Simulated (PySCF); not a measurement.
```xyz
40
charge 0, multiplicity 1
Al    0.5773    1.0632   -0.5842
C     1.9474    0.8099   -1.9710
C    -0.0096    2.8449    0.0056
C    -1.1730   -0.0202   -1.1990
C    -2.3648    0.7386   -1.1567
C    -3.3105    0.6859   -2.1774
C    -3.0898   -0.1353   -3.2823
C    -1.9258   -0.9002   -3.3626
C    -0.9879   -0.8397   -2.3362
Al   -0.6642   -0.9518    0.6658
C    -1.9869   -0.3657    1.9974
C    -0.2996   -2.8474    0.2961
C     1.2057   -0.0206    1.1599
C     2.3428   -0.8378    0.9643
C     3.3758   -0.9000    1.8946
C     3.3027   -0.1388    3.0616
C     2.1986    0.6807    3.2923
C     1.1712    0.7352    2.3538
H     2.9013    1.2735   -1.6677
H     2.1569   -0.2490   -2.1945
H     1.6351    1.2854   -2.9163
H    -0.4244    3.4207   -0.8391
H    -0.7856    2.8131    0.7886
H     0.8378    3.4227    0.4119
H    -2.5556    1.3875   -0.2977
H    -4.2216    1.2855   -2.1121
H    -3.8295   -0.1804   -4.0860
H    -1.7516   -1.5450   -4.2273
H    -0.0831   -1.4486   -2.4184
H    -1.7366   -0.7575    2.9979
H    -2.9929   -0.7395    1.7418
H    -2.0610    0.7309    2.0873
H     0.0282   -3.3689    1.2113
H    -1.2079   -3.3569   -0.0676
H     0.4848   -3.0007   -0.4633
H     2.4197   -1.4432    0.0567
H     4.2403   -1.5429    1.7123
H     4.1115   -0.1854    3.7955
H     2.1390    1.2778    4.2054
H     0.3134    1.3832    2.5523
```

Work out the structure from the coordinates.

The molecule is C₁₆H₂₂Al₂.

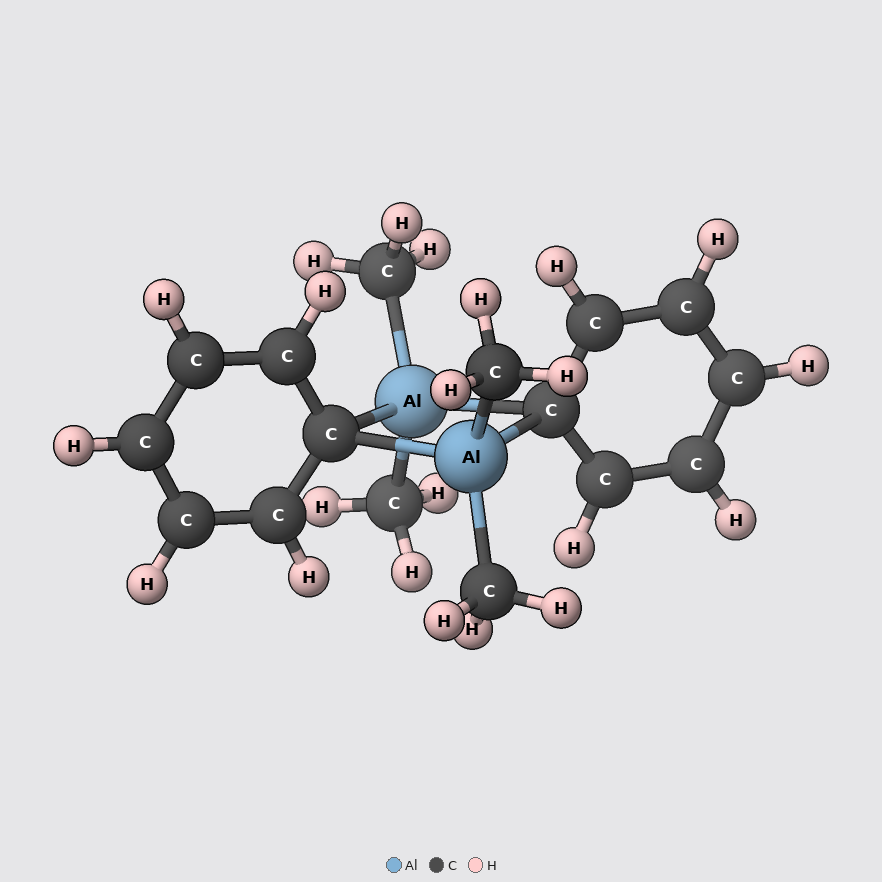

Figure drawn from computed geometries.

Timing: the PBE0/pcSseg-1 Al:pcSseg-2 NMR shielding run behind this (40 atoms in its input) needed 3 min of wall time on 2 threads of Intel Xeon 6975P-C, with a peak memory of 4.8 GiB. The host was shared with other jobs, which can slow a run.
